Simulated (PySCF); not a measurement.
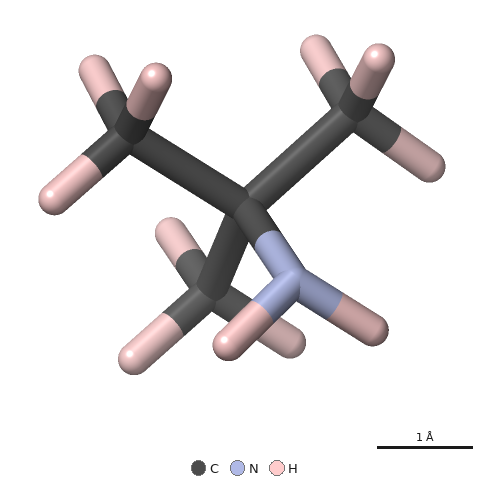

Starting structure of C$_{4}$H$_{11}$N. A stick model, seen at a tilt.

The start comes from GFN2-xTB. Its atoms were then displaced at random by about 0.01 Å.

Computed with PBE0-D3(BJ)/def2-TZVP geometry optimisation, gas phase in PySCF.

```xyz
16

C    -0.8129   -1.1227   -0.4749
C    -0.0025    0.0396    0.1218
C    -0.3684    1.3602   -0.5775
C     1.5268   -0.2523   -0.0564
N    -0.2460    0.2127    1.5416
H    -1.9004   -0.8997   -0.3416
H    -0.6301   -1.1948   -1.5442
H    -0.5735   -2.0385   -0.0047
H    -1.4142    1.5739   -0.4572
H     0.1987    2.1735   -0.0936
H    -0.1020    1.3163   -1.6154
H     1.7563   -0.3044   -1.1006
H     1.7230   -1.1931    0.4040
H     2.0629    0.5334    0.4235
H    -1.2281    0.4077    1.7204
H    -0.0087   -0.6140    2.0655
```

Question: What does the optimiser find from here?

Answer: The atom that moves furthest after the best rigid fit is H13 (0.058 Å). By element the largest moves are H 0.058 Å, C 0.041 Å, N 0.016 Å. Some distances before and after: C2–C4 1.567 → 1.523 Å, C1–H8 1.057 → 1.094 Å, C1–H6 1.118 → 1.094 Å, C3–H11 1.072 → 1.092 Å. Among the angles between lasting bonds that change: C2–C4–H13 107.2° → 110.8°, H13–C4–H14 111.3° → 108.1°, H12–C4–H14 111.6° → 108.8°. Over 7 geometry steps the energy falls by 3.30 kcal/mol. Cost: 2.2 min on 1 thread of Intel(R) Xeon(R) 6975P-C (shared host).

Final geometry:

```xyz
16

C    -0.8188   -1.0908   -0.4847
C     0.0036    0.0458    0.1244
C    -0.3510    1.3605   -0.5576
C     1.4886   -0.2438   -0.0454
N    -0.2502    0.2122    1.5571
H    -1.8889   -0.9000   -0.3622
H    -0.6184   -1.2073   -1.5535
H    -0.5864   -2.0403    0.0064
H    -1.4123    1.5918   -0.4256
H     0.2307    2.1780   -0.1283
H    -0.1515    1.3107   -1.6305
H     1.7516   -0.3321   -1.1019
H     1.7598   -1.1826    0.4470
H     2.0829    0.5566    0.3993
H    -1.2372    0.3829    1.7159
H    -0.0215   -0.6441    2.0502
```

After the run, drawn alike:

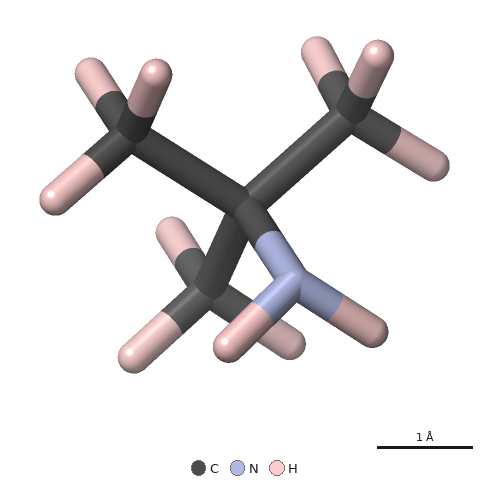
